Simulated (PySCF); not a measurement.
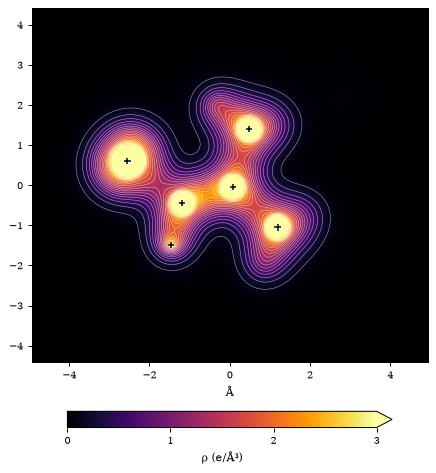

The total electron density on a plane through atoms (crosses mark nuclei in the plane).

Level of theory: PySCF 2.14.0, PBE0/pcSseg-1, SCF density, gas phase, non-relativistic.

Candidates:
A. C$_{7}$H$_{11}$Cl (SMILES C=CC/C(=C\Cl)CC)
B. C$_{3}$H$_{10}$N (SMILES CC(C)[NH3+]) (charge +1)
C. C$_{4}$H$_{13}$NSSi (SMILES CS[SiH2]NC(C)C)

Q: Which candidate gave the map?

A: Candidate A: C$_{7}$H$_{11}$Cl on the plane of atoms C5, C4 and C7, which holds C, Cl and H. C–C (1.33 Å): ρ at the midpoint is about 2.3 e/Å³. C–Cl (1.73 Å): the density is about 1.5 e/Å³ at the midpoint.

Run times: 3 timed runs behind this (PBE0/pcSseg-1 NMR shielding; inputs of 14 to 20 atoms) took 9.1 to 37 s of wall time each, on one thread of Arm Neoverse V2. The hosts were shared, so the times are rough.
